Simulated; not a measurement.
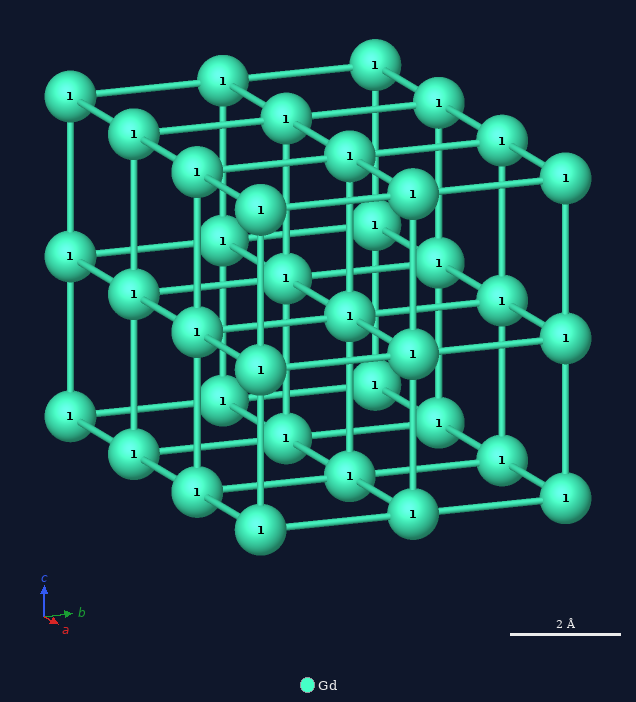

Figure 1. The structure as given in the input (ball-and-stick view of the cell of the calculation, repeated 3 × 2 × 2, seen slightly off an axis; atoms are numbered from 1 in the order of the input). An atom can appear more than once, as a periodic image.

Gd: single-point calculation

System: Gd (Pm-3m, 1 atom in the cell).
Method: DFT, PBE, plane waves, PAW, spin-polarised.

Figures and captions count atoms from 1; the log counts them from 0 in places.

The program's output
```
Warning: output.forces, output.stress, relax.cell or npt_langevin: where a Kohn–Sham band that disperses or a degenerate level is filled in part under the method tetrahedron, the forces or the stress that this run publishes need not agree with its energy (scf.occupations.method in the input reference, under Limitations); prefer a smearing scheme for the forces or the stress
Gd: projections on atomic orbitals take those of the free atom [Kr 4d10] 4f7 5s2 5p6 5d1 6s2, of charge +0.00 (hamiltonian.pseudopotentials.projection_atoms); the dataset's partial waves leave at most 2.5e-4 of an orbital's norm unspanned inside its sphere
Engine: dft, aarch64-unknown-linux-gnu
Pseudopotentials: kind: paw
Pseudopotential: Gd, paw, valence charge 18, recommended cutoff 420 eV (normal), Gd.paw
Functional definition: PBE
  parameter kappa = 0.804
  parameter beta = 0.06672455060314922
  exchange = pbe_x(kappa = kappa, mu = beta*pi^2/3)
  correlation = pbe_c(beta = beta)
Crystal: 1 atoms, lattice volume = 27.335 Å³
Basis set: ecut = 420 eV, 515 PW (Γ), exchange–correlation on 48×48×48 points (8 copies of the dense FFT grid, shifted against one another)
Bands: 17, of which v1, the nominal top of the filled ones, is band 9 counted from 1 (8 counted from 0)
Symmetry: 48 space group operations
Space group: Pm-3m (ITA 221), of the structure as read, at distance tolerance 3.0e-5 Å
Magnetic group: BNS 221.92 (UNI 1594), of the structure as read, at distance tolerance 3.0e-5 Å
k-points: 84 of 2197
Non-local potential: Gd, projectors of the file, l = 0: 3, l = 1: 2, l = 2: 2, l = 3: 3
PAW form: soft (Blöchl's): semilocal exchange-correlation on the pseudo side does not see the compensation charge
PAW one-centre angular grid: Gd, 590 points (default); XC on 64 Gauss nodes
Initial density: superposition of atomic densities (chi_scale 0.1, normalization cell)
Starting moments: Σ|m| = 7 μB on 1 of 1 site
Initial wavefunctions: pseudopotential atomic-orbital guess
Functional: x = pbe(κ = 0.804, μ = 0.2195149727645171), c = pbe(β = 0.06672455060314922)
SCF iter   1: F=—  HF=-9329.108669 eV  |F-HF|=—  |Δ(HF+E_count)|=         —  Δρ=3.25e-1 (↑2.38e-1 ↓3.25e-1)  dr2=1.78e0  dr2_m=1.98e1  M=7.990 μB ∫|m|=7.990 μB  β_m=1.00  ethr=3.10e-3  ⟨swp⟩=6.0  Hψ=12980  notcnv=0
preconditioner: auto → none  [metal: no gap  n_scr=6 (ndim 8)  ℏωp=28.4 eV  f_vac=0.000  sad-step TF]
SCF iter   2: F=—  HF=-9325.320488 eV  |F-HF|=—  |Δ(HF+E_count)|=    3.79e0  Δρ=1.41e-2 (↑1.41e-2 ↓1.29e-2)  dr2=1.14e-2  dr2_m=4.20e-2  M=7.446 μB ∫|m|=7.447 μB  β_m=0.30  ethr=3.10e-3  ⟨swp⟩=3.0  Hψ=7701  notcnv=0  defer=218
SCF iter   3: F=—  HF=-9328.586503 eV  |F-HF|=—  |Δ(HF+E_count)|=    3.27e0  Δρ=4.14e-2 (↑4.43e-3 ↓4.14e-2)  dr2=4.04e-1  dr2_m=1.06e-1  M=7.786 μB ∫|m|=7.791 μB  β_m=1.00  ethr=6.33e-5  ⟨swp⟩=3.9  Hψ=7889  notcnv=0  defer=218
SCF iter   4: F=—  HF=-9329.769424 eV  |F-HF|=—  |Δ(HF+E_count)|=    1.18e0  Δρ=1.32e-2 (↑1.19e-2 ↓1.32e-2)  dr2=1.54e-1  dr2_m=2.73e-4  M=7.730 μB ∫|m|=7.738 μB  β_m=0.30  ethr=6.33e-5  ⟨swp⟩=3.0  Hψ=6388  notcnv=0  defer=218
SCF iter   5: F=—  HF=-9330.613032 eV  |F-HF|=—  |Δ(HF+E_count)|=   8.44e-1  Δρ=9.16e-3 (↑8.74e-3 ↓9.16e-3)  dr2=7.70e-2  dr2_m=1.31e-4  M=7.731 μB ∫|m|=7.739 μB  β_m=1.00  ethr=6.33e-5  ⟨swp⟩=2.5  Hψ=6659  notcnv=0  defer=218
SCF iter   6: F=—  HF=-9331.010360 eV  |F-HF|=—  |Δ(HF+E_count)|=   3.97e-1  Δρ=3.06e-3 (↑3.06e-3 ↓1.33e-3)  dr2=7.82e-4  dr2_m=1.14e-3  M=7.684 μB ∫|m|=7.691 μB  β_m=0.30  ethr=6.33e-5  ⟨swp⟩=3.0  Hψ=6235  notcnv=0  defer=218
SCF iter   7: F=—  HF=-9331.218027 eV  |F-HF|=—  |Δ(HF+E_count)|=   2.08e-1  Δρ=1.80e-3 (↑1.80e-3 ↓1.07e-3)  dr2=2.58e-4  dr2_m=4.73e-4  M=7.686 μB ∫|m|=7.694 μB  β_m=0.30  ethr=4.34e-6  ⟨swp⟩=2.8  Hψ=6833  notcnv=0  defer=218
SCF iter   8: F=—  HF=-9331.322305 eV  |F-HF|=—  |Δ(HF+E_count)|=   1.04e-1  Δρ=1.18e-3 (↑1.00e-3 ↓1.18e-3)  dr2=6.26e-6  dr2_m=2.96e-4  M=7.685 μB ∫|m|=7.692 μB  β_m=0.30  ethr=1.44e-6  ⟨swp⟩=3.2  Hψ=6394  notcnv=0  defer=218
SCF iter   9: F=—  HF=-9331.374647 eV  |F-HF|=—  |Δ(HF+E_count)|=   5.23e-2  Δρ=8.05e-4 (↑7.43e-4 ↓8.05e-4)  dr2=5.33e-6  dr2_m=1.49e-4  M=7.687 μB ∫|m|=7.695 μB  β_m=0.30  ethr=3.48e-8  ⟨swp⟩=4.0  Hψ=8813  notcnv=0  defer=218
Mixer restart at iter 9: flushing history
spin-set hold released at iteration 9 (site moments contracting): the magnetisation degrees of freedom join the quasi-Newton model from the next iteration; the mixer history was flushed
SCF iter  10: F=—  HF=-9331.400736 eV  |F-HF|=—  |Δ(HF+E_count)|=   2.61e-2  Δρ=6.52e-4 (↑6.52e-4 ↓6.19e-4)  dr2=8.70e-5  dr2_m=7.50e-5  M=7.693 μB ∫|m|=7.701 μB  β_m=0.65  ethr=2.96e-8  ⟨swp⟩=3.7  Hψ=8477  notcnv=0  defer=218
SCF iter  11: F=—  HF=-9331.428646 eV  |F-HF|=—  |Δ(HF+E_count)|=   2.79e-2  Δρ=2.58e-3 (↑1.14e-3 ↓2.58e-3)  dr2=3.31e-3  dr2_m=1.62e-4  M=7.684 μB ∫|m|=7.692 μB  β_m=0.48  ethr=2.96e-8  ⟨swp⟩=4.6  Hψ=10188  notcnv=0  defer=218
SCF iter  12: F=—  HF=-9331.427560 eV  |F-HF|=—  |Δ(HF+E_count)|=   1.09e-3  Δρ=8.08e-4 (↑3.05e-4 ↓8.08e-4)  dr2=1.83e-4  dr2_m=3.48e-5  M=7.704 μB ∫|m|=7.712 μB  β_m=0.54  ethr=2.96e-8  ⟨swp⟩=4.8  Hψ=10059  notcnv=0  defer=218
SCF iter  13: F=—  HF=-9331.427547 eV  |F-HF|=—  |Δ(HF+E_count)|=   1.34e-5  Δρ=3.16e-4 (↑1.28e-4 ↓3.16e-4)  dr2=2.25e-5  dr2_m=6.30e-6  M=7.702 μB ∫|m|=7.710 μB  β_m=0.77  ethr=2.96e-8  ⟨swp⟩=3.1  Hψ=6333  notcnv=0  defer=218
SCF iter  14: F=—  HF=-9331.427543 eV  |F-HF|=—  |Δ(HF+E_count)|=   4.15e-6  Δρ=4.79e-5 (↑2.35e-5 ↓4.79e-5)  dr2=5.30e-7  dr2_m=1.91e-7  M=7.702 μB ∫|m|=7.710 μB  β_m=0.85  ethr=2.96e-8  ⟨swp⟩=2.9  Hψ=6001  notcnv=0  defer=218
iter 15 met the thresholds in force, and the SCF goes on: an eigenvalue changes by 105.37 meV, over its tolerance of 10.00 meV (output.eigenvalues, Limitations)
SCF iter  15: F=-9331.427539 eV  HF=-9331.427539 eV  |F-HF|=6.12e-9  |Δ(HF+E_count)|=   3.99e-6  Δρ=9.25e-6 (↑7.98e-6 ↓9.25e-6)  dr2=1.38e-8  dr2_m=1.35e-8  M=7.702 μB ∫|m|=7.711 μB  β_m=0.92  ethr=5.56e-10  ⟨swp⟩=9.3  Hψ=19675  notcnv=0
iter 16 met the thresholds in force, and the SCF goes on: an eigenvalue changes by 105.37 meV, over its tolerance of 10.00 meV (output.eigenvalues, Limitations)
SCF iter  16: F=-9331.427536 eV  HF=-9331.427536 eV  |F-HF|=5.44e-10  |Δ(HF+E_count)|=   2.56e-6  Δρ=1.67e-6 (↑1.18e-6 ↓1.67e-6)  dr2=5.38e-10  dr2_m=3.38e-10  M=7.703 μB ∫|m|=7.711 μB  β_m=0.96  ethr=7.64e-11  ⟨swp⟩=6.1  Hψ=17074  notcnv=0
SCF iter  17: F=-9331.427535 eV  HF=-9331.427535 eV  |F-HF|=8.55e-11  |Δ(HF+E_count)|=   7.00e-7  Δρ=5.62e-7 (↑1.81e-7 ↓5.62e-7)  dr2=9.85e-11  dr2_m=1.64e-11  M=7.703 μB ∫|m|=7.711 μB  ethr=2.99e-12  ⟨swp⟩=5.1  Hψ=15637  notcnv=0
SCF 1 converged in 17 iterations: F = -9331.427535 eV  dr2 = 9.85e-11
  greatest PAW one-centre occupation: 1.000 electrons in one spin orbital (limit 2), on the Gd atom at site 0 (counted from 0), in its partial waves of l = 0
```

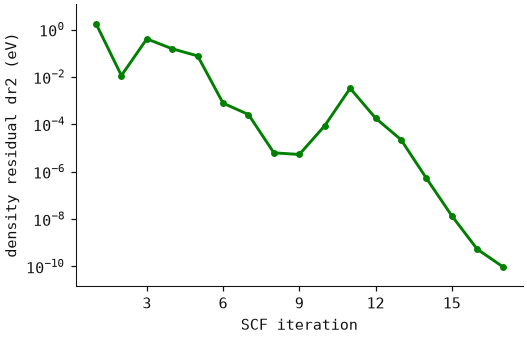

Figure 2. Convergence of the self-consistent field: density residual dr2 against the SCF iteration. The residual falls unevenly and jumps up by a factor of two or more 3 times on the way down.

```
this state was not tested for a lower state beside it, because cold or Methfessel-Paxton smearing, or corrected tetrahedra, fill the levels in a way that the test cannot read (fill_not_monotonic; see scf.lower_state_search)
SCF converged after 17 iterations
an eigenvalue changed by more than its tolerance at an iteration that met the thresholds in force, so the SCF went on 2 times: the last check found none over its tolerance
Magnetization: 7.7026 μB (12.8513 up, 5.1487 down)
Absolute magnetization: 7.7107 μB (∫|ρ↑−ρ↓|, with the PAW one-centre terms)
Spin contamination: 0.0107 ħ² per cell (⟨S²⟩ above its minimum at these occupations)
Per-site moments (μB) at R_I (Å): [(7.351144166161159, 1.2426040641300002)]
Free energy (F): -9331.427535 eV
Harris-Foulkes:  -9331.427535 eV  (|F-HF|=8.55e-11)
Internal energy: -9331.427460 eV  (E = F + TS)
E sigma→0 (E₀):  -9331.427535 eV
Entropy (-TS):   -0.000075 eV (-0.075 meV/atom)
Fermi energy:    15.120730 eV
--- Per-component energies (eV) ---
  E_band       = 20.130992
  E_kinetic    = 408.990040
  E_local      = -1976.870107  (includes V_loc(G=0)·N_el)
  E_nonlocal   = 288.776119
  E_hartree    = 829.129593
  E_xc         = -235.253868
  E_vxc        = -255.715031  (∫ρ·V_xc dr)
  E_paw        = -6449.033237  (= ΣΔE_a)
  E_vpaw       = -103.308659  (= ΣTr[D̂ρ^β])
  E_aug_tail   = 0.000000  (compensation charges beyond the density's cutoff)
  E_ewald      = -2197.165999
  E_smearing   = -0.000075  (= −TS)
  E_closure    = -0.000000  (closes the sum)
  Σ components = -9331.427535   (vs F -9331.427535, Δ=0.00e0)
--- Forces (eV/Å), atoms counted from 1 ---
  atom   1  Gd     0.00000000    -0.00000000     0.00000000
  max |Σ_I F_I| component: 8.22e-33 eV/Å
--- Stress (GPa, compression-positive) ---
        9.363629      -0.000000       0.000000
       -0.000000       9.363629       0.000000
        0.000000       0.000000       9.363629
  P = ⅓ Tr σ = 9.3636 GPa (93.636 kbar)
--- Band table (eV; the first three rows and the last of 168) ---
  k-point 0 ↑: bands = ["-30.2315", "-6.8340", "-6.8340", "-6.8340", "10.1314", "10.4519", "10.4519", "10.4519", "10.5566", "10.5566", "10.5566", "10.6320", "13.2326", "13.2326", "22.0737", "22.0737", "22.0737"]
  k-point 1 ↑: bands = ["-30.2215", "-6.9503", "-6.8243", "-6.8243", "10.2967", "10.4436", "10.4569", "10.4569", "10.5288", "10.5607", "10.5607", "10.6296", "13.2824", "13.4509", "21.6871", "21.6871", "22.0989"]
  k-point 2 ↑: bands = ["-30.1936", "-7.2612", "-6.7975", "-6.7975", "10.4215", "10.4636", "10.4695", "10.4695", "10.5741", "10.5741", "10.6229", "10.7346", "13.4225", "14.0678", "20.8174", "20.8174", "22.1696"]
  k-point 83 ↓: bands = ["-26.4425", "-5.6341", "-5.6293", "-5.6293", "14.3150", "14.4531", "14.4531", "15.3559", "15.7315", "15.7315", "15.7432", "15.9623", "15.9876", "15.9876", "21.7837", "26.1455", "26.1455"]
--- Löwdin populations: 1 site ---
  site symbol       q [e]    m [muB]
     0     Gd     17.9762     7.7075
  spilling = 0.001321 (of n_electrons = 18.000000)
```

File v_z.tsv
```
# z_ang	v_es[eV]	v_tot_up[eV]	v_tot_dn[eV]
# format = dft-planar-average/11
# xc	pbe
# density_cutoff_ev	1680
# datasets	Gd=:simpson_from_first_knot:soft
# lattice	3.012373489	0.000000000	0.000000000
# lattice	0.000000000	3.012373489	0.000000000
# lattice	0.000000000	0.000000000	3.012373489
# sites	1
# site	64	0.000000000	0.000000000	0.000000000
0.000000	-1.327077e0	-1.598637e1	-1.469032e1
0.125516	-9.997401e-1	-1.552021e1	-1.426700e1
0.251031	-4.813560e-2	-1.415520e1	-1.299762e1
0.376547	1.455214e0	-1.197871e1	-1.097269e1
0.502062	3.430161e0	-9.130918e0	-8.290810e0
0.627578	5.784081e0	-5.799769e0	-5.123839e0
0.753093	8.354015e0	-2.262414e0	-1.736608e0
0.878609	1.085355e1	1.101274e0	1.515233e0
1.004124	1.293947e1	3.883412e0	4.202490e0
1.129640	1.440680e1	5.819806e0	6.116983e0
1.255156	1.531802e1	6.945318e0	7.277211e0
1.380671	1.583098e1	7.417596e0	8.011953e0
1.506187	1.599989e1	7.504048e0	8.340388e0
1.631702	1.583098e1	7.417596e0	8.011953e0
1.757218	1.531802e1	6.945318e0	7.277211e0
1.882733	1.440680e1	5.819806e0	6.116983e0
2.008249	1.293947e1	3.883412e0	4.202490e0
2.133765	1.085355e1	1.101274e0	1.515233e0
2.259280	8.354015e0	-2.262414e0	-1.736608e0
2.384796	5.784081e0	-5.799769e0	-5.123839e0
2.510311	3.430161e0	-9.130918e0	-8.290810e0
2.635827	1.455214e0	-1.197871e1	-1.097269e1
2.761342	-4.813560e-2	-1.415520e1	-1.299762e1
2.886858	-9.997401e-1	-1.552021e1	-1.426700e1
```

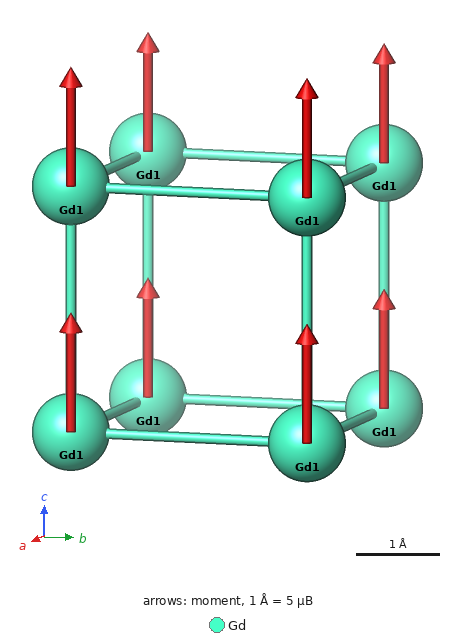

Figure 3. Magnetic moments of the sites as red arrows (ball-and-stick view of the cell of the calculation, seen slightly off an axis; atoms are numbered from 1 in the order of the input); small moments hardly show. The run is collinear, so the axis drawn is arbitrary. Site moments: Gd1 (7.35 μB). They are counted near the atoms and needn't add up to the moment of the cell.

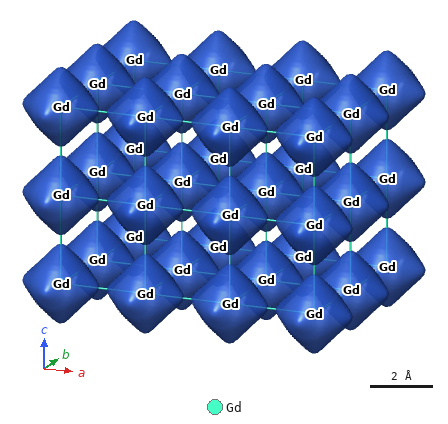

Figure 4. Isosurface of the spin density (up minus down) at +0.1 e/Å³ (blue), seen at an oblique angle. Sticks mark near contacts. The outline is the cell set on symmetry axes. The cell of the calculation (1 atoms) carries 7.7 μB net. Core electrons are frozen (PAW), so the fields are smoothed inside the atomic spheres.

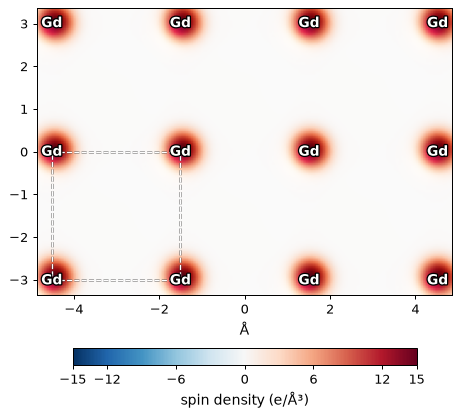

Figure 5. Spin density (up minus down) on the (010) plane of the conventional cell. The section cuts through Gd sites. The cell of the calculation (1 atoms) carries 7.7 μB net.

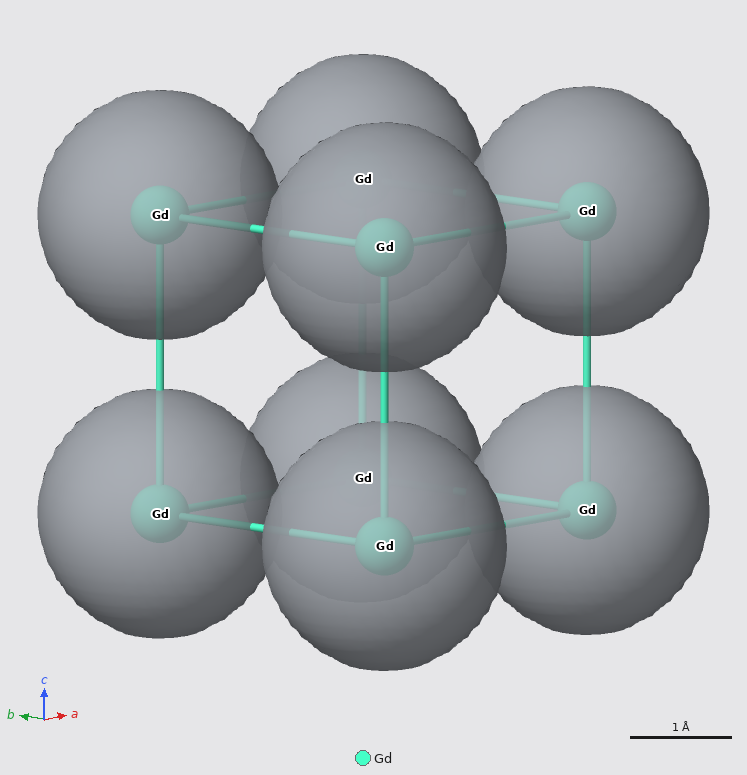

Figure 6. Isosurface of the valence electron density at 0.3 e/Å³ (grey), seen at an oblique angle. Sticks mark near contacts. The outline is the cell set on symmetry axes. At this value the density breaks into separate islands; it holds about 85 % of the electrons treated as valence (semicore included). It is pinched off along the Gd–Gd (3.01 Å) contacts. On the grid the lowest density along these lines, outside the cores, is 0.2 e/Å³ (Gd–Gd, 3.01 Å).

This output came from the following input.

Input
```yaml
crystal:
  lattice:
    - [3.0123734888, 0.0, 0.0]
    - [0.0, 3.0123734888, 0.0]
    - [0.0, 0.0, 3.0123734888]
  atoms:
    - { symbol: Gd, position: [0.0, 0.0, 0.0], spin: 7.0 }
magnetization:
  spin_polarized: true
kpoints:
  mp_grid: { grid: [13, 13, 13] }
scf:
  occupations: { method: tetrahedron }
hamiltonian:
  xc: pbe
  pseudopotentials: { kind: paw }
output:
  forces: true
  stress: true
  eigenvalues: true
  populations: true
  write_density: true
  write_potential: true
  elf: true
  volumetric_format: npy
```

Launch command:
```bash
dft run input.yaml --threads 1 --pin off --max-ram 3072MiB --backend cpu --events-out ev --progress --plain --runs-dir out
```

Summary

- outcome: converged
- space group (tolerance 0.01 Å): Pm-3m (221)
- electrons treated: 18
- free energy: −9331.4275 eV
- Fermi energy: 15.121 eV
- net moment of the cell: 7.70 μB
- integrated absolute moment: 7.71 μB
- pressure: 9.36 GPa
- largest force (length of the vector): under 0.001 eV/Å
- hardware: 1 thread of Arm Neoverse V1, 112 GiB of memory available, shared host
- wall time: 14 s
- peak memory: 0.37 GiB

Notes

Settings chosen away from the usual ones: scf.occupations.width = null, scf.occupations.method = "tetrahedron". Warnings of the run: the state was not tested for a lower one; forces and stress from tetrahedron occupations may miss the slope of the energy. The cell is under a pressure of 9.4 GPa at this level, so it is not at its equilibrium volume.
